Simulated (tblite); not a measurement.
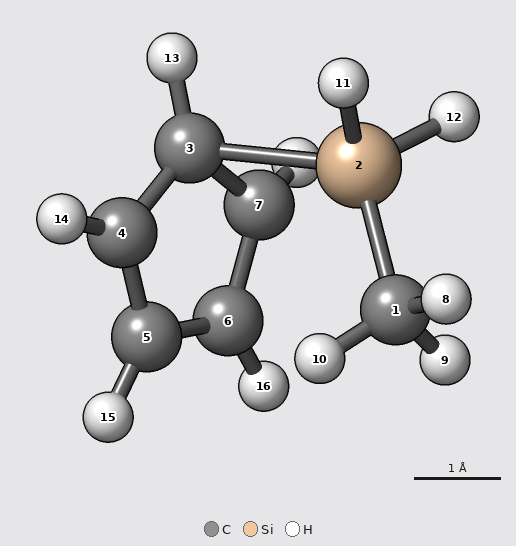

**Figure 1.** The input geometry (ball-and-stick view, seen at a tilt; atoms are numbered from 1 in the order of the input). Bond lengths as drawn: C–C 1.39 to 1.46 Å, C–H 1.07 to 1.08 Å, C–Si 1.89 to 2.11 Å and H–Si 1.47 to 1.48 Å.

Run report: C$_{6}$H$_{10}$Si, relaxed scan

System: C$_{6}$H$_{10}$Si, SMILES C[SiH2]C1C=CC=C1.
Method: GFN2-xTB relaxed scan under a harmonic restraint, gas phase (tblite 0.8.0).

**The input**
```
{"job": {"xc": "GFN2-xTB", "basis": "xTB", "coordinate": [["d", [1, 2], 1], ["d", [1, 6], -1]], "kind": "drive"}, "charge": 0, "multiplicity": 1}
C     -1.769745     0.685487    -0.549888
Si    -0.949123    -1.010197    -0.402503
C      0.836068    -1.049013     0.714717
C      0.880845     0.086488     1.536792
C      1.169196     1.193233     0.750845
C      1.334115     0.790384    -0.565511
C      1.110075    -0.593733    -0.643740
H     -2.841461     0.586334    -0.422861
H     -1.585924     1.123446    -1.525373
H     -1.403721     1.380286     0.198233
H     -1.701703    -1.822046     0.577950
H     -1.063104    -1.785331    -1.647750
H      0.947378    -2.063761     1.049739
H      0.708679     0.093771     2.597606
H      1.256656     2.202992     1.111201
H      1.561857     1.430795    -1.398712
H      1.483681    -1.226062    -1.428880
```

The first line tells a small driver script what to run in tblite; the rest is the geometry in Å.

Machine: 1 CPU thread, shared host.

Launch command:
```bash
OMP_NUM_THREADS=1 python <driver script> task.json out
```

**What the program printed**
```
point  coordinate     E/eV
  0     -0.134     -533.67795
  1     -0.248     -533.74066
  2     -0.358     -533.82417
  3     -0.460     -533.90090
  4     -0.558     -533.96649
  5     -0.653     -534.01588
  6     -0.747     -534.05015
  7     -0.838     -534.05964
```

**Key numbers**

```tsv
quantity	value
outcome	converged
wall time	1.4 s
peak memory	0.19 GiB
```

Hardware used: one thread of Arm Neoverse V1. The machine was shared with other jobs.
